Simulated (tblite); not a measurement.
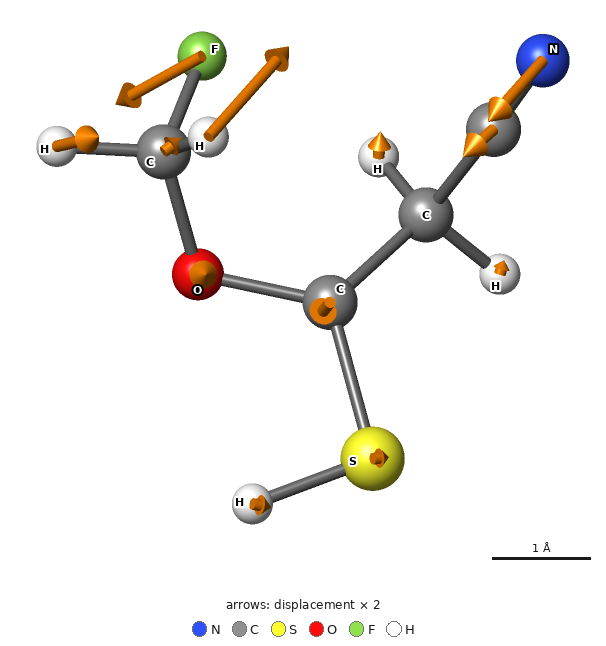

This is a relaxation of C4H5FNOS (multiplicity 2). The starting structure is drawn; orange arrows show the displacements, magnified 2 times. The two geometries are superimposed by the best rigid fit.

Style: ball-and-stick. Shown at a tilt.

All numbers below come from GFN2-xTB geometry optimisation, gas phase in tblite 0.8.0. 

Q: Describe the change and its energy.

A: After 101 geometry steps the energy has fallen by 0.229 eV. An H atom moves most after the best rigid fit: 0.78 Å. By element the largest moves are H 0.78 Å, F 0.64 Å, N 0.53 Å, O 0.34 Å, C 0.26 Å, S 0.10 Å. Among the contacts that change: C–O 1.422 → 1.372 Å, C–F 1.350 → 1.374 Å, C–C 1.472 → 1.449 Å, C–S 1.725 → 1.746 Å. Among the angles between lasting bonds that change: C–O–C 113.5° → 120.3°, C–C–O 119.0° → 123.0°, C–C–S 121.2° → 117.4°. The run took 0.57 s on 1 thread of Arm Neoverse V1 (shared host).
